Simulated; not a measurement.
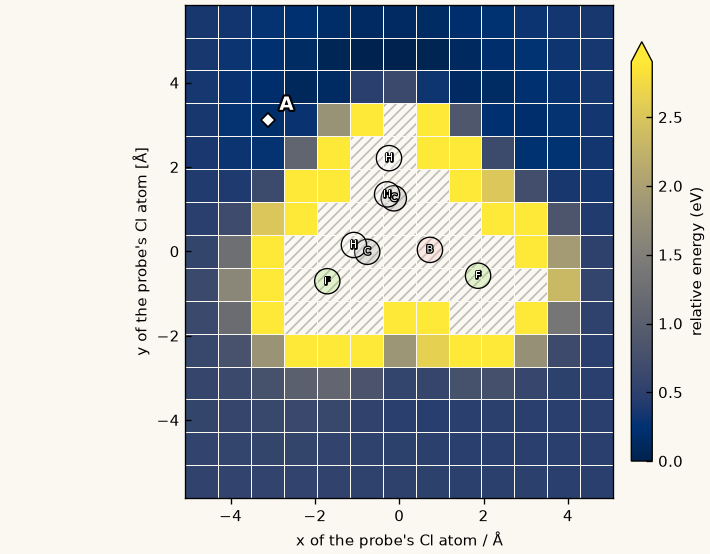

C₂H₃BF₂ (SMILES FB1CC1F) with the probe Cl-. The probe is moved over the molecule's main plane. The first coordinate is: x of the probe's Cl atom; the second: y of the probe's Cl atom. Nothing is relaxed (molecule and probe rigid). The scan uses a 13 × 15 grid. At 31 points there is no value (left out of the scan, as a rule where atoms come close). Points are written as (first, second). All energies are given in eV relative to the lowest grid point. Energies and slopes of some neighbouring points disagree (a jump in structure or state, or too coarse a mesh). These are results of RKS PBE0-D4/def2-SVPD, not measurements.

Drawn: one coloured cell a grid point, labelled circles for the molecule's atoms, projected on the plane, one colour for all values above the top of the scale, hatched blanks where no value was computed, the point A.

Which way does the force act at A, and how strong is it?

A, at (−3.12 Å, 3.12 Å), is not a stationary point. The computed force is 0.099 eV/Å in the plane, pointing right in the picture (components 0.092 and 0.036 eV/Å).

Run time: the run behind this (9 atoms in its input) took 8.9 min of wall time on one thread of AMD EPYC 9R45 (Zen 5). The command was `dft run input.yaml --threads 1 --pin off --max-ram 2560MiB --backend cpu --events-out ev --progress --plain --runs-dir out`. The host was shared, and the program was a development build.
